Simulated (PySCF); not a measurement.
C4H9FSi: geometry relaxation

System: C4H9FSi.
Method: B3LYP-D3(BJ)/def2-SVP geometry optimisation from the GFN2-xTB point and Hessian, gas phase (PySCF 2.14.0).

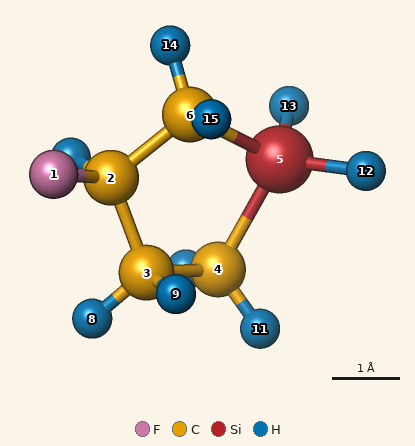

Fig. 1: The starting structure (ball-and-stick view, seen at a tilt; atoms are numbered from 1 in the order of the input). Bond lengths as drawn: C–C 1.52 to 1.53 Å, C–F 1.39 Å, C–H 1.09 to 1.10 Å, C–Si 1.91 Å and H–Si 1.46 Å.

### Input file
```
{"job": {"xc": "B3LYP", "basis": "def2-SVP", "kind": "refine"}, "charge": 0, "multiplicity": 1}
F      0.542882    -2.198433     1.148408
C      0.133491    -0.903990     0.872957
C     -0.883153    -0.905736    -0.263935
C     -1.158288     0.551004    -0.635869
Si     0.538069     1.413651    -0.481844
C      1.320598    -0.037541     0.473066
H     -0.326406    -0.537737     1.799617
H     -1.790836    -1.436600     0.028442
H     -0.441294    -1.434775    -1.110859
H     -1.874279     0.978426     0.067187
H     -1.611249     0.615311    -1.622904
H      1.190918     1.643776    -1.772033
H      0.476041     2.646225     0.306546
H      1.909689     0.242921     1.343437
H      1.969404    -0.628513    -0.174129
```

The first line tells a small driver script what to run in PySCF; the rest is the geometry in Å.

Machine: 1 CPU thread, shared host.

Launched with:
```bash
OMP_NUM_THREADS=1 python <driver script> task.json out
```

### The program's output
```
step      E/eV     max force
  0    -14882.99644   0.8142
  1    -14883.05042   0.1750
  2    -14883.05261   0.0323
  3    -14883.05282   0.0083
```

### Trajectory as extended XYZ (Å, eV, eV/Å), 4 frames, from step=0 to step=3
```
15
Properties=species:S:1:pos:R:3:forces:R:3 step=0 energy=-14882.99644
F     0.5429   -2.1984    1.1484    0.0780  -0.2880   0.0420
C     0.1335   -0.9040    0.8730    0.1170  -0.3530  -0.2190
C    -0.8832   -0.9057   -0.2639    0.1040   0.2220   0.3400
C    -1.1583    0.5510   -0.6359    0.0750   0.0270  -0.1740
Si    0.5381    1.4137   -0.4818   -0.2900  -0.7120   0.2680
C     1.3206   -0.0375    0.4731   -0.1620   0.2860   0.1740
H    -0.3264   -0.5377    1.7996   -0.1710   0.2650   0.1540
H    -1.7908   -1.4366    0.0284   -0.2640  -0.2320   0.0470
H    -0.4413   -1.4348   -1.1109    0.1780  -0.2620  -0.2500
H    -1.8743    0.9784    0.0672   -0.2210   0.2920   0.2620
H    -1.6112    0.6153   -1.6229   -0.1910   0.1550  -0.3930
H     1.1909    1.6438   -1.7720    0.2340   0.1710  -0.4220
H     0.4760    2.6462    0.3065    0.0230   0.4810   0.1880
H     1.9097    0.2429    1.3434    0.2930   0.1550   0.3060
H     1.9694   -0.6285   -0.1741    0.1950  -0.2070  -0.3240
15
Properties=species:S:1:pos:R:3:forces:R:3 step=1 energy=-14883.05042
F     0.5282   -2.2160    1.1808   -0.0170   0.0550  -0.0270
C     0.1401   -0.9163    0.8810   -0.0360   0.0280   0.1230
C    -0.8869   -0.9155   -0.2536   -0.0180  -0.1210  -0.0620
C    -1.1734    0.5442   -0.6543   -0.0390   0.0540   0.0310
Si    0.5246    1.3991   -0.4590    0.0720   0.1250  -0.0990
C     1.3348   -0.0488    0.4791    0.0650  -0.0670  -0.0160
H    -0.3290   -0.5014    1.7962    0.0280  -0.0440  -0.0380
H    -1.7960   -1.4642    0.0427    0.0250   0.0090   0.0000
H    -0.4403   -1.4676   -1.1011   -0.0170   0.0180   0.0280
H    -1.8967    1.0028    0.0431    0.0370  -0.0060  -0.0110
H    -1.6146    0.6222   -1.6591    0.0240   0.0050  -0.0020
H     1.2090    1.7071   -1.7518   -0.0230  -0.0720   0.0240
H     0.4685    2.6750    0.3152   -0.0350  -0.0490   0.0450
H     1.9669    0.2222    1.3379   -0.0210   0.0080  -0.0170
H     1.9605   -0.6350   -0.2192   -0.0430   0.0570   0.0200
15
Properties=species:S:1:pos:R:3:forces:R:3 step=2 energy=-14883.05261
F     0.5335   -2.2164    1.1661   -0.0010  -0.0040   0.0080
C     0.1393   -0.9166    0.8805   -0.0020   0.0090  -0.0060
C    -0.8868   -0.9143   -0.2567   -0.0050  -0.0150  -0.0100
C    -1.1731    0.5491   -0.6509   -0.0080   0.0010  -0.0030
Si    0.5283    1.4004   -0.4673   -0.0170  -0.0050   0.0270
C     1.3328   -0.0430    0.4845    0.0040  -0.0160  -0.0100
H    -0.3307   -0.5147    1.7984   -0.0010  -0.0020   0.0070
H    -1.7949   -1.4647    0.0377    0.0080   0.0040  -0.0020
H    -0.4385   -1.4620   -1.1047   -0.0040   0.0040   0.0070
H    -1.8862    1.0081    0.0555    0.0130  -0.0020  -0.0060
H    -1.6208    0.6327   -1.6525    0.0080  -0.0020   0.0090
H     1.2104    1.6697   -1.7661    0.0030   0.0190   0.0050
H     0.4611    2.6692    0.3167    0.0130  -0.0020  -0.0270
H     1.9567    0.2349    1.3464   -0.0030   0.0020  -0.0040
H     1.9645   -0.6243   -0.2094   -0.0080   0.0080   0.0040
15
Properties=species:S:1:pos:R:3:forces:R:3 step=3 energy=-14883.05282
F     0.5312   -2.2151    1.1726    0.0000  -0.0010   0.0020
C     0.1385   -0.9159    0.8819    0.0020  -0.0030  -0.0070
C    -0.8870   -0.9161   -0.2560    0.0020   0.0070   0.0040
C    -1.1722    0.5472   -0.6522    0.0000   0.0000  -0.0040
Si    0.5273    1.4013   -0.4645    0.0010  -0.0070  -0.0010
C     1.3325   -0.0452    0.4818    0.0040   0.0020   0.0060
H    -0.3308   -0.5108    1.7988   -0.0020   0.0030   0.0010
H    -1.7951   -1.4652    0.0391   -0.0030  -0.0010   0.0000
H    -0.4385   -1.4651   -1.1025    0.0010  -0.0010  -0.0010
H    -1.8868    1.0067    0.0517   -0.0010   0.0020   0.0000
H    -1.6164    0.6298   -1.6550    0.0000   0.0010  -0.0010
H     1.2114    1.6816   -1.7601    0.0000  -0.0010   0.0000
H     0.4612    2.6704    0.3176    0.0000   0.0000   0.0000
H     1.9608    0.2307    1.3412   -0.0010  -0.0020  -0.0020
H     1.9594   -0.6262   -0.2163   -0.0030   0.0020   0.0020
```

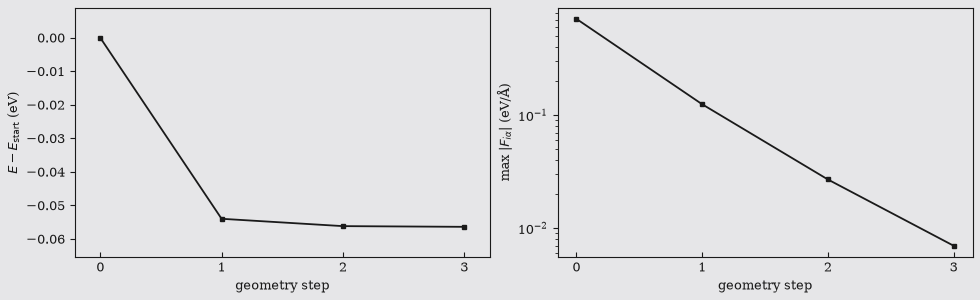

Fig. 2: Progress of the relaxation, step by step (steps are counted from 0).

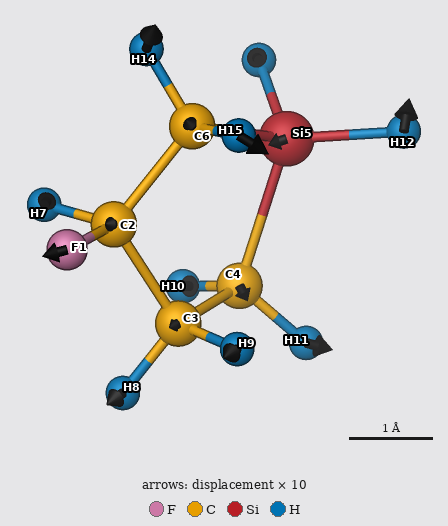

Fig. 3: The starting structure with the displacements as black arrows, magnified 10 times (ball-and-stick view, seen at a tilt). The two geometries are laid on each other by the best rigid fit. The energy falls by 0.056 eV in 3 geometry steps. The largest force component goes from 0.71 to 0.007 eV/Å. The atom that moves furthest after the best rigid fit is H14 (0.053 Å). By element the largest moves are H 0.053 Å, F 0.032 Å, Si 0.024 Å, C 0.022 Å. Distances before and after: Si5–H12 1.464 → 1.492 Å, C3–C4 1.528 → 1.543 Å, C3–H8 1.091 → 1.101 Å, C2–H7 1.097 → 1.107 Å. Among the angles that change: H12–Si5–H13 111.2° → 108.4°, Si5–C6–H15 111.1° → 109.0°. (Atoms are counted from 1 in the order of the input.)

### Results in brief

| quantity | value |
| --- | --- |
| outcome | converged |
| total energy | −546.942108 hartree |
| wall time | 54 s |
| peak memory | 0.58 GiB |

Hardware: one thread of Intel Xeon Platinum 8259CL. The machine was shared with other jobs.
